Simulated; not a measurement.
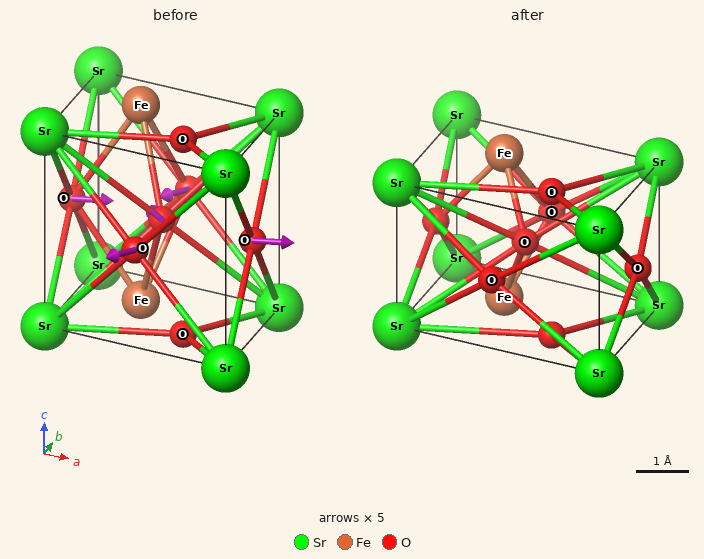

The structure of crystalline SrFeO4 (a generated structure, set up in P-6m2) (coarse preliminary run) before (left) and after (right) a relaxation, at one scale. The purple arrows give the displacements (the part carried along by the change of the cell is left out), 5 times their true length.

The picture is a ball-and-stick view of the cell of the calculation, seen slightly off an axis.

All numbers below come from DFT PBE, scalar-relativistic, plane waves, PAW. (plane-wave cutoff 420 eV; k-point mesh 6 × 6 × 4; occupations gaussian; smearing width 0.1 eV; collinear spin; cell and atoms relaxed; force threshold 0.04 eV/Å; at most 70 steps)

**What changed between the two?**

After 10 accepted moves (12 points after the start) the energy has fallen by 3.728 eV per cell of the calculation. The largest force component goes from 1.5 to 0.0061 eV/Å. Pressure: −8.79 GPa at the start and 0.28 GPa at the end. The SCF was repeated twice at an unchanged geometry on a basis and grid sized afresh for the cell, which shifted the energy by 0.115 eV per cell of the calculation at most. The largest moves relative to the cell, 0.17 Å, are those of O atoms. Fe and Sr stay in place. The volume changes by −7.7 %, with a = b 4.753 → 5.320 Å (+11.9 %), c 3.898 → 2.871 Å (−26.3 %). Among the contacts that change: Sr–Sr 3.898 → 2.871 Å, Fe–O 2.379 → 1.977 Å, O–Sr 2.744 → 3.071 Å, Fe–Sr 2.744 → 3.071 Å. Among the angles between lasting bonds that change: Sr–O–Sr 78.7° → 56.6°, Sr–O–Sr 101.3° → 122.9°, O–Fe–O 110.0° → 93.1°. The space group stays P-6m2 (No. 187). Cost: 4.3 min on 1 thread of Intel(R) Xeon(R) Processor @ 2.70GHz (shared host), peak memory 0.41 GiB.

Limits of the set-up: the k-point mesh may be coarse for a cell with partly filled bands.
